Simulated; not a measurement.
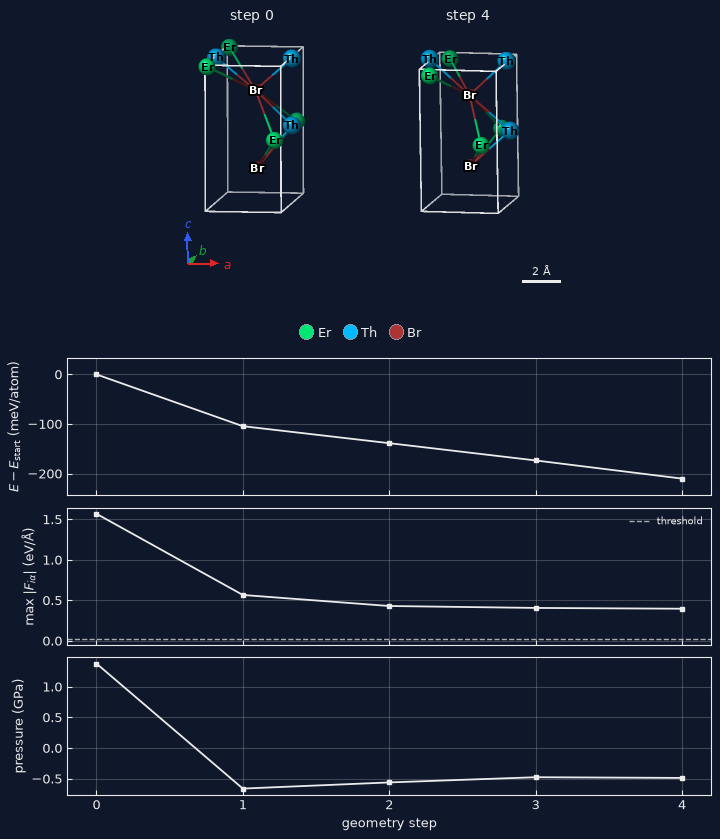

First and last geometry of a relaxation of a crystal of ErThBr (a generated structure, set up in P1) (coarse preliminary run), with the history of the run. The picture is a ball-and-stick view of the cell of the calculation, seen slightly off an axis.

These are results of DFT PBE, scalar-relativistic, plane waves, PAW; 4f electrons in the core of a trivalent norm-conserving potential, not measurements. Settings: plane-wave cutoff 770 eV; k-point mesh 6 × 4 × 4; occupations gaussian; smearing width 0.2 eV; no spin polarisation; cell and atoms relaxed; force threshold 0.025 eV/Å; at most 60 steps.

### What do the curves and the structures tell?

The run was cut off at its time limit before the relaxation converged, so the last structure is only a point on the way. The largest move relative to the cell is that of an Er atom, 0.62 Å roughly along [−3 1 −1]. By element the largest moves are Er 0.62 Å, Br 0.28 Å, Th 0.21 Å. The volume changes by −3.7 %, with a 4.150 → 4.215 Å (+1.5 %), b 6.780 → 6.613 Å (−2.5 %), c 7.984 → 7.776 Å (−2.6 %), α 90.9° → 92.6°, β 89.1° → 90.2°, γ 90.8° → 92.1°. Near-neighbour distances that change, for instance: Br–Er 4.370 → 4.987 Å, Br–Er 4.276 → 3.742 Å, Br–Er 4.381 → 3.876 Å, Br–Th 3.243 → 2.848 Å. Among the angles between lasting bonds that change: Br–Th–Br 95.7° → 84.0°, Br–Th–Br 83.3° → 94.7°, Th–Br–Th 83.3° → 94.7°. The space group stays P1 (No. 1). After 4 geometry steps the energy has fallen by 210 meV per atom. Largest force component: 1.6 eV/Å at the start, 0.4 eV/Å at the end. Pressure: 1.38 GPa at the start and −0.49 GPa at the end.

The PBE cell relaxation behind this (6 atoms in its input) was stopped at its time limit after 9.3 min of wall time on one thread of Arm Neoverse V2, with a peak memory of 1.2 GiB. Command: `dft run input.yaml --threads 1 --pin off --max-ram 2560MiB --backend cpu --events-out ev --progress --plain --runs-dir out`. The host was shared with other jobs. The program was a development build.
